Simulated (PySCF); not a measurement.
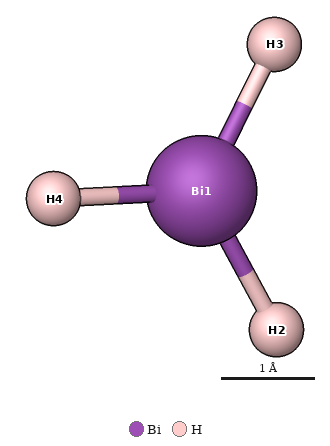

Fig. 1: The structure as given in the input (ball-and-stick view, seen at a tilt; atoms are numbered from 1 in the order of the input). Sticks mark near contacts. Bond lengths as drawn: Bi–H 1.78 Å.

## Single-point calculation of BiH3 (charge +2)

The run: single-point calculation of BiH3, charge +2. Method and program: RKS B3LYP, Bi def2-SVP with ECP60, H def2-SVP; non-relativistic Hamiltonian with a scalar-relativistic core potential; density fitting (PySCF 2.14.0).

It belongs to a series of runs on one base structure; here: finer grid at the relaxed geometry.

The input:
```python
mol = gto.M(atom='''
Bi    -0.00000     0.00000     0.00000
H      1.78421    -0.00000    -0.00000
H     -0.89210     1.54517     0.00000
H     -0.89211    -1.54517     0.00000''',
    basis={'Bi': 'def2-SVP', 'H': 'def2-SVP'},
    ecp={'Bi': 'def2-SVP'},
    charge=2, spin=0)
mf = dft.RKS(mol, xc='B3LYP')
mf.grids.atom_grid = (75, 302)  # f atoms: at least (60, 302), unpruned
mf = mf.density_fit()  # Bi def2-universal-JKFIT, H def2-universal-JKFIT
mf.conv_tol = 1e-09; mf.max_cycle = 55
mf.kernel(dm0)
```

The script is an equivalent of the set-up of the self-consistent field. The run itself was carried out by a driver, which started from the orbitals of the step before it where there was one and computed the further properties.

Hardware: 2 threads of Arm Neoverse V1, 24 GiB of memory available, shared host.

Command:
```bash
OMP_NUM_THREADS=2 python <driver script>
```

What the program printed:
```
init E= -215.547475484977
  HOMO = -0.868448319969032  LUMO = -0.656359079467203  gap/eV = 5.77124
cycle= 1 E= -215.547475485532  delta_E= -5.55e-10  |g|= 2.76e-05  |ddm|= 0.000163
  HOMO = -0.868442739096753  LUMO = -0.656351026510291  gap/eV = 5.77131
Extra cycle  E= -215.547475485619  delta_E= -8.69e-11  |g|= 1.83e-05  |ddm|= 7.59e-05
converged SCF energy = -215.547475485619
```

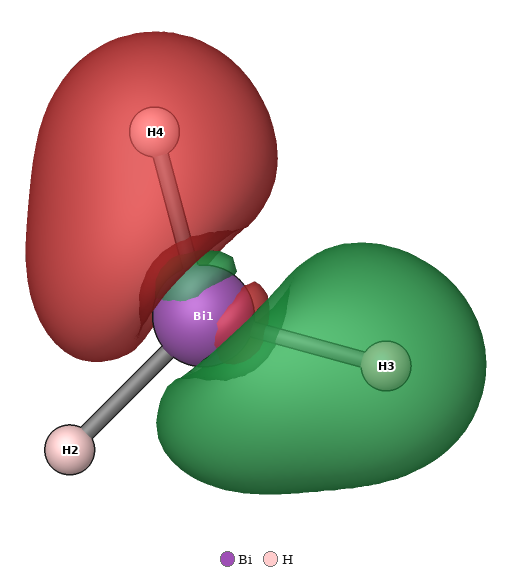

Fig. 2: The HOMO at ±0.1 Å⁻³ᐟ² (green and red are the two phases), seen face on. It lies mainly on Bi1 (50 %), H3 (25 %) and H4 (25 %); it is symmetric in the molecular plane (σ or in-plane lone-pair type). Its energy is −23.63 eV.

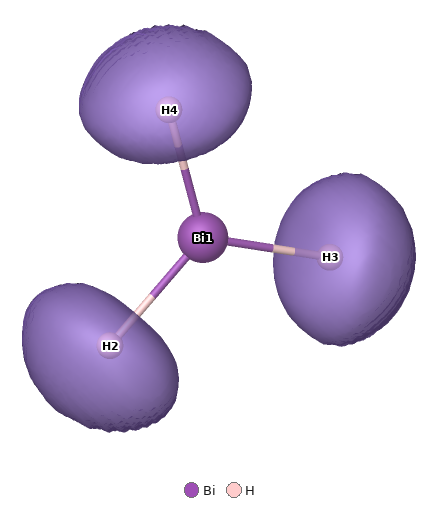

Fig. 3: Isosurface of the electron localisation function at 0.9 (purple), seen at a tilt. Only the valence region is drawn (cores and ρ < 0.01 e/Å³ removed). Values along some short contacts: Bi–H (1.78 Å): the ELF climbs to about 1 towards the hydrogen, as it does in any bond to H.

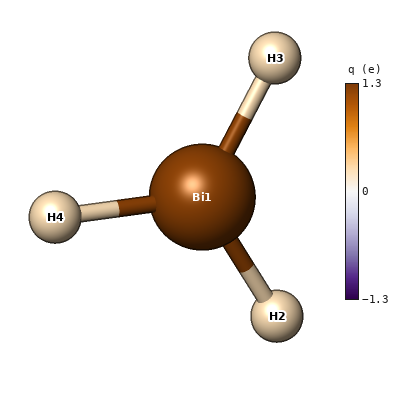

Fig. 4: Mulliken charges, as the colour of each atom (ball-and-stick view, seen at a tilt; atoms are numbered from 1 in the order of the input; Mulliken charges depend strongly on the basis). By element: Bi +1.22 and H +0.26 e.

Results in brief:

```csv
quantity,value
outcome,converged
total energy,−215.547475 hartree
HOMO,−23.63 eV
LUMO,−17.86 eV
largest force (length of the vector),under 0.001 eV/Å
wall time,1.2 s (CPU time 2.5 s)
peak memory,0.46 GiB
```
